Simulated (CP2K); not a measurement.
# NEXAFS of 1,3-cyclohexadiene from linear-response TDDFT, part 2 of 2

Wanted: line positions and strengths at the C K edge of 1,3-cyclohexadiene.

CP2K 2026.2; core excitations of 1,3-cyclohexadiene by linear-response TDDFT with core-valence separation.

So far. Step 2 (Relaxing the start structure): The optimisation converged. Bond lengths (Å): C1–C2 1.509, C1–C6 1.537, C2–C3 1.349, C3–C4 1.463, C4–C5 1.349, C5–C6 1.509, C–H 1.091 to 1.108.

## (4) GW2X correction, C K edge

Level of this step: core excitations by linear-response TDDFT with core-valence separation, all-electron GAPW, PBEh(45%), GW2X correction of the core level (CP2K).

Changed: GW2X switched on. The orbitals of the earlier run with this functional and basis are copied in, so most of the SCF is skipped.

File run.inp:

```
&GLOBAL
  PROJECT mol
  RUN_TYPE ENERGY
  PRINT_LEVEL LOW
  PREFERRED_DIAG_LIBRARY SCALAPACK
&END GLOBAL
&FORCE_EVAL
  &DFT
    BASIS_SET_FILE_NAME EMSL_BASIS_SETS
    POTENTIAL_FILE_NAME POTENTIAL
    AUTO_BASIS RI_XAS MEDIUM
    CHARGE 0
    &MGRID
      CUTOFF 300
      REL_CUTOFF 50
      NGRIDS 5
    &END MGRID
    &QS
      METHOD GAPW
    &END QS
    &POISSON
      PERIODIC NONE
      PSOLVER WAVELET
    &END POISSON
    &SCF
      SCF_GUESS RESTART
      EPS_SCF 1.0E-07
      MAX_SCF 60
    &END SCF
    &XC
      &XC_FUNCTIONAL
        &HYB_GGA_XC_PBEH
          _BETA 0.45
        &END HYB_GGA_XC_PBEH
      &END XC_FUNCTIONAL
      &HF
        FRACTION 0.45
        &MEMORY
          MAX_MEMORY 6000
        &END MEMORY
      &END HF
    &END XC
    &XAS_TDP
      &DONOR_STATES
        DEFINE_EXCITED BY_INDEX
        ATOM_LIST 1 2 3
        STATE_TYPES 1s 1s 1s
        N_SEARCH 6
        LOCALIZE
      &END DONOR_STATES
      TAMM_DANCOFF T
      N_EXCITED 30
      GRID C 150 200
      &KERNEL
        RI_REGION 3
        &XC_FUNCTIONAL
          &HYB_GGA_XC_PBEH
            _BETA 0.45
          &END HYB_GGA_XC_PBEH
        &END XC_FUNCTIONAL
        &EXACT_EXCHANGE
          FRACTION 0.45
        &END EXACT_EXCHANGE
      &END KERNEL
      &GW2X
      &END GW2X
    &END XAS_TDP
    &LOCALIZE
    &END LOCALIZE
  &END DFT
  &SUBSYS
    &CELL
      ABC 13 13 13
      PERIODIC NONE
    &END CELL
    &TOPOLOGY
      &CENTER_COORDINATES
      &END CENTER_COORDINATES
    &END TOPOLOGY
    &COORD
      C    -1.055553   -0.574445    0.531990
      C     0.254726   -1.323321    0.520760
      C     1.396536   -0.689686    0.182629
      C     1.377977    0.720548   -0.205858
      C     0.217167    1.328812   -0.524612
      C    -1.075936    0.550706   -0.514380
      H    -1.205815   -0.147596    1.543790
      H    -1.899401   -1.259873    0.368172
      H     0.273498   -2.362313    0.853301
      H     2.352492   -1.213862    0.219675
      H     2.321283    1.265958   -0.258597
      H     0.206565    2.368807   -0.854817
      H    -1.932661    1.217000   -0.338998
      H    -1.230878    0.119265   -1.523054
    &END COORD
    &KIND C
      BASIS_SET aug-cc-pVDZ
      POTENTIAL ALL
    &END KIND
    &KIND H
      BASIS_SET aug-cc-pVDZ
      POTENTIAL ALL
    &END KIND
  &END SUBSYS
&END FORCE_EVAL
```

Command:

```sh
> OMP_NUM_THREADS=2 cp2k.psmp -i run.inp -o run.out
```

Numbers of over 12 decimals in the logs are rounded to 6 here.

Output:

```text
 [... SCF ...]
 Total energy:                                              -233.190803
 [...]
  # Start of calculations for donor state of type 1s for atom   2 of kind C
    The following localized MO(s) have been associated with the donor state(s)
    based on the overlap with the components of a minimal STO basis:
                                             Spin   MO index     overlap(sum)
                                                1          1          0.98140
    The next best overlap for spin 1 is 0.00000 for MO with index    1
    Mulliken population analysis retricted to the associated MO(s) yields:
                                                  Spin  MO index     charge
                                                     1         1      0.980
    - GW2X correction for donor MO with spin  1 and MO index    1:
                             iteration                convergence (eV)
                                     1                       11.088410
                                     2                        2.311431
                                     3                        0.036789
                                     4                        0.000008
      Final GW2X shift for this donor MO (eV):   5.666714
    Calculations done:
    First singlet XAS excitation energy (eV):                286.419803
    Ionization potentials for XPS (GW2X):                    291.594284
  # Start of calculations for donor state of type 1s for atom   3 of kind C
    The following localized MO(s) have been associated with the donor state(s)
    based on the overlap with the components of a minimal STO basis:
                                             Spin   MO index     overlap(sum)
                                                1          5          0.97915
    The next best overlap for spin 1 is 0.00000 for MO with index    1
    Mulliken population analysis retricted to the associated MO(s) yields:
                                                  Spin  MO index     charge
                                                     1         5      0.978
    - GW2X correction for donor MO with spin  1 and MO index    5:
                             iteration                convergence (eV)
[...]
Final GW2X shift for this donor MO (eV):   5.931637
    Calculations done:
    First singlet XAS excitation energy (eV):                286.968410
    Ionization potentials for XPS (GW2X):                    291.742913
  # Computing the RI 3-center Exchange integrals for batch    2(/   2) of 1 atoms of kind: C
  # Start of calculations for donor state of type 1s for atom   1 of kind C
    The following localized MO(s) have been associated with the donor state(s)
    based on the overlap with the components of a minimal STO basis:
                                             Spin   MO index     overlap(sum)
                                                1          3          0.98728
    The next best overlap for spin 1 is 0.00000 for MO with index    1
    Mulliken population analysis retricted to the associated MO(s) yields:
                                                  Spin  MO index     charge
                                                     1         3      0.987
    - GW2X correction for donor MO with spin  1 and MO index    3:
                             iteration                convergence (eV)
[...]
3                        0.011871
                                     4                        0.000001
      Final GW2X shift for this donor MO (eV):   6.006814
    Calculations done:
    First singlet XAS excitation energy (eV):                288.926372
    Ionization potentials for XPS (GW2X):                    291.921411
  !===========================================================================!
  !     End of TDDFPT driven X-rays absorption spectroscopy calculations      !
  !===========================================================================!
 ENERGY| Total FORCE_EVAL ( QS ) energy [hartree]           -231.843313
```

It took 41 s on 2 threads of Arm Neoverse V1, shared host; peak memory 2.5 GiB; 76 s of CPU time.

The closing ENERGY line (-231.843 Ha) differs from the SCF total energy (-233.191 Ha); it is printed after the GW2X step and isn't used here.

Against PBEh(45%) in aug-cc-pVDZ, the leading lines move by +6.00 eV (C1, to 289.93), +5.67 eV (C2, to 286.42) and +5.93 eV (C3, to 286.97).

```csv
atom,GW2X shift (eV),core ionisation energy (eV),leading line (eV),term value (eV)
C1,6.01,291.92,289.93,1.99
C2,5.67,291.59,286.42,5.17
C3,5.93,291.74,286.97,4.77
```

## (5) Another basis, C K edge

Changed: basis from aug-cc-pVDZ to pc-2.

File run.inp:

```
&GLOBAL
  PROJECT mol
  RUN_TYPE ENERGY
  PRINT_LEVEL LOW
  PREFERRED_DIAG_LIBRARY SCALAPACK
&END GLOBAL
&FORCE_EVAL
  &DFT
    BASIS_SET_FILE_NAME EMSL_BASIS_SETS
    POTENTIAL_FILE_NAME POTENTIAL
    AUTO_BASIS RI_XAS MEDIUM
    CHARGE 0
    &MGRID
      CUTOFF 300
      REL_CUTOFF 50
      NGRIDS 5
    &END MGRID
    &QS
      METHOD GAPW
    &END QS
    &POISSON
      PERIODIC NONE
      PSOLVER WAVELET
    &END POISSON
    &SCF
      SCF_GUESS ATOMIC
      EPS_SCF 1.0E-07
      MAX_SCF 60
    &END SCF
    &XC
      &XC_FUNCTIONAL
        &HYB_GGA_XC_PBEH
          _BETA 0.45
        &END HYB_GGA_XC_PBEH
      &END XC_FUNCTIONAL
      &HF
        FRACTION 0.45
        &MEMORY
          MAX_MEMORY 6000
        &END MEMORY
      &END HF
    &END XC
    &XAS_TDP
      &DONOR_STATES
        DEFINE_EXCITED BY_INDEX
        ATOM_LIST 1 2 3
        STATE_TYPES 1s 1s 1s
        N_SEARCH 6
        LOCALIZE
      &END DONOR_STATES
      TAMM_DANCOFF T
      N_EXCITED 30
      GRID C 150 200
      &KERNEL
        RI_REGION 3
        &XC_FUNCTIONAL
          &HYB_GGA_XC_PBEH
            _BETA 0.45
          &END HYB_GGA_XC_PBEH
        &END XC_FUNCTIONAL
        &EXACT_EXCHANGE
          FRACTION 0.45
        &END EXACT_EXCHANGE
      &END KERNEL
    &END XAS_TDP
    &LOCALIZE
    &END LOCALIZE
  &END DFT
  &SUBSYS
    &CELL
      ABC 13 13 13
      PERIODIC NONE
    &END CELL
    &TOPOLOGY
      &CENTER_COORDINATES
      &END CENTER_COORDINATES
    &END TOPOLOGY
    &COORD
      C    -1.055553   -0.574445    0.531990
      C     0.254726   -1.323321    0.520760
      C     1.396536   -0.689686    0.182629
      C     1.377977    0.720548   -0.205858
      C     0.217167    1.328812   -0.524612
      C    -1.075936    0.550706   -0.514380
      H    -1.205815   -0.147596    1.543790
      H    -1.899401   -1.259873    0.368172
      H     0.273498   -2.362313    0.853301
      H     2.352492   -1.213862    0.219675
      H     2.321283    1.265958   -0.258597
      H     0.206565    2.368807   -0.854817
      H    -1.932661    1.217000   -0.338998
      H    -1.230878    0.119265   -1.523054
    &END COORD
    &KIND C
      BASIS_SET pc-2
      POTENTIAL ALL
    &END KIND
    &KIND H
      BASIS_SET pc-2
      POTENTIAL ALL
    &END KIND
  &END SUBSYS
&END FORCE_EVAL
```

Output:

```text
 [... SCF ...]
 Total energy:                                              -233.245300
 [...]
  # Start of calculations for donor state of type 1s for atom   2 of kind C
    The following localized MO(s) have been associated with the donor state(s)
    based on the overlap with the components of a minimal STO basis:
                                             Spin   MO index     overlap(sum)
                                                1          3          0.99876
[...]
Mulliken population analysis retricted to the associated MO(s) yields:
                                                  Spin  MO index     charge
                                                     1         1      0.999
    Calculations done:
    First singlet XAS excitation energy (eV):                282.623540
  !===========================================================================!
  !     End of TDDFPT driven X-rays absorption spectroscopy calculations      !
  !===========================================================================!
 ENERGY| Total FORCE_EVAL ( QS ) energy [hartree]           -233.245300
```

Wall time 2.5 min (2 threads); peak memory 4.2 GiB.

Against PBEh(45%) in aug-cc-pVDZ, the leading lines move by +0.07 eV (C1, to 284.00), -0.31 eV (C2, to 280.44) and -0.32 eV (C3, to 280.72); the strength of C1's goes from 0.0094 to 0.0138.

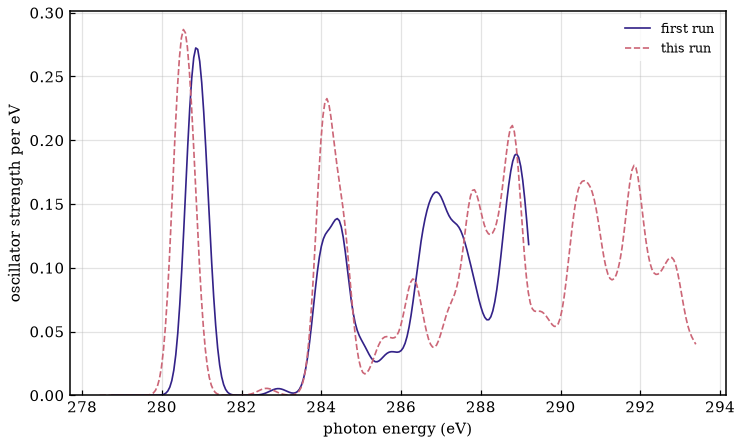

This run beside the first.

## (6) Scalar relativity, C K edge

Changed: relativity from none to ZORA.

File run.inp:

```
&GLOBAL
  PROJECT mol
  RUN_TYPE ENERGY
  PRINT_LEVEL LOW
  PREFERRED_DIAG_LIBRARY SCALAPACK
&END GLOBAL
&FORCE_EVAL
  &DFT
    BASIS_SET_FILE_NAME EMSL_BASIS_SETS
    POTENTIAL_FILE_NAME POTENTIAL
    AUTO_BASIS RI_XAS MEDIUM
    CHARGE 0
    &MGRID
      CUTOFF 300
      REL_CUTOFF 50
      NGRIDS 5
    &END MGRID
    &QS
      METHOD GAPW
    &END QS
    &POISSON
      PERIODIC NONE
      PSOLVER WAVELET
    &END POISSON
    &SCF
      SCF_GUESS ATOMIC
      EPS_SCF 1.0E-07
      MAX_SCF 60
    &END SCF
    &RELATIVISTIC
      METHOD ZORA
      ZORA_TYPE MP
      TRANSFORMATION ATOM
    &END RELATIVISTIC
    &XC
      &XC_FUNCTIONAL
        &HYB_GGA_XC_PBEH
          _BETA 0.45
        &END HYB_GGA_XC_PBEH
      &END XC_FUNCTIONAL
      &HF
        FRACTION 0.45
        &MEMORY
          MAX_MEMORY 6000
        &END MEMORY
      &END HF
    &END XC
    &XAS_TDP
      &DONOR_STATES
        DEFINE_EXCITED BY_INDEX
        ATOM_LIST 1 2 3
        STATE_TYPES 1s 1s 1s
        N_SEARCH 6
        LOCALIZE
      &END DONOR_STATES
      TAMM_DANCOFF T
      N_EXCITED 30
      GRID C 150 200
      &KERNEL
        RI_REGION 3
        &XC_FUNCTIONAL
          &HYB_GGA_XC_PBEH
            _BETA 0.45
          &END HYB_GGA_XC_PBEH
        &END XC_FUNCTIONAL
        &EXACT_EXCHANGE
          FRACTION 0.45
        &END EXACT_EXCHANGE
      &END KERNEL
    &END XAS_TDP
    &LOCALIZE
    &END LOCALIZE
  &END DFT
  &SUBSYS
    &CELL
      ABC 13 13 13
      PERIODIC NONE
    &END CELL
    &TOPOLOGY
      &CENTER_COORDINATES
      &END CENTER_COORDINATES
    &END TOPOLOGY
    &COORD
      C    -1.055553   -0.574445    0.531990
      C     0.254726   -1.323321    0.520760
      C     1.396536   -0.689686    0.182629
      C     1.377977    0.720548   -0.205858
      C     0.217167    1.328812   -0.524612
      C    -1.075936    0.550706   -0.514380
      H    -1.205815   -0.147596    1.543790
      H    -1.899401   -1.259873    0.368172
      H     0.273498   -2.362313    0.853301
      H     2.352492   -1.213862    0.219675
      H     2.321283    1.265958   -0.258597
      H     0.206565    2.368807   -0.854817
      H    -1.932661    1.217000   -0.338998
      H    -1.230878    0.119265   -1.523054
    &END COORD
    &KIND C
      BASIS_SET aug-cc-pVDZ
      POTENTIAL ALL
    &END KIND
    &KIND H
      BASIS_SET aug-cc-pVDZ
      POTENTIAL ALL
    &END KIND
  &END SUBSYS
&END FORCE_EVAL
```

Output:

```text
 [... SCF ...]
 Total energy:                                              -233.316566
 [...]
  # Start of calculations for donor state of type 1s for atom   2 of kind C
    The following localized MO(s) have been associated with the donor state(s)
    based on the overlap with the components of a minimal STO basis:
                                             Spin   MO index     overlap(sum)
                                                1          1          0.96769
[...]
Mulliken population analysis retricted to the associated MO(s) yields:
                                                  Spin  MO index     charge
                                                     1         3      0.978
    Calculations done:
    First singlet XAS excitation energy (eV):                283.211193
  !===========================================================================!
  !     End of TDDFPT driven X-rays absorption spectroscopy calculations      !
  !===========================================================================!
 ENERGY| Total FORCE_EVAL ( QS ) energy [hartree]           -233.316566
```

Elapsed: 1.7 min, on 2 threads; peak memory 2.3 GiB.

Against PBEh(45%) in aug-cc-pVDZ, the leading lines move by +0.29 eV (C1, to 284.22), +0.24 eV (C2, to 280.99) and +0.22 eV (C3, to 281.26).

## (7) The C K edge level by level

| level | exact exchange (%) | C1 (eV) | C2 (eV) | C3 (eV) |
| --- | --- | --- | --- | --- |
| PBEh(45%) | 45 | 283.93 | 280.75 | 281.04 |
| PBEh(45%) + GW2X | 45 | 289.93 | 286.42 | 286.97 |

Leading lines.

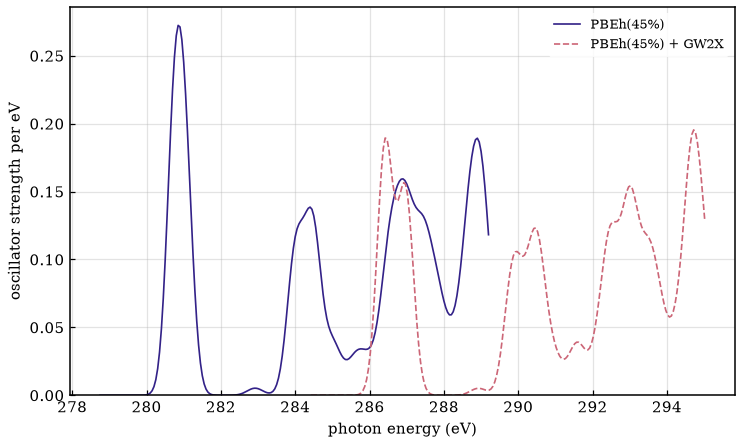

The spectrum at each level.

## (8) Summary of results

```json
{"C 1s ionisation energy, PBEh(45%) + GW2X": "C1 291.92, C2 291.59 and C3 291.74 eV", "C K edge, leading lines, PBEh(45%) + GW2X": "C1 289.93 eV, C2 286.42 eV and C3 286.97 eV"}
```

**Reading.** ZORA raises the C K line by 0.29 eV in this basis. At PBEh(45%) + GW2X the leading lines run from C2 (bonded to 2 C and H) to C1 (bonded to 2 C and 2 H) over 3.51 eV. Lines are vertical, at one geometry, with no vibrational structure. GW2X ionisation energies and lines can be off by 1 to 2 eV either way, and a good line position may hide errors that cancel. These values hold no scalar relativity, about 0.1 eV for C 1s. Rydberg lines, and the discretised continuum above threshold, depend on the basis and the box.

[Banner, clock and machine lines of the logs are left out without a mark of their own.]

[Logs are printed without paths, hosts, clocks, repeated set-up lines and the standing remarks that a program may print on its own settings, such as how far it seeks lower states.]

[Hosts, paths, dates, database ids (printed as entryN), source tags and the programs' standing remarks are cut or masked in the printed files.]
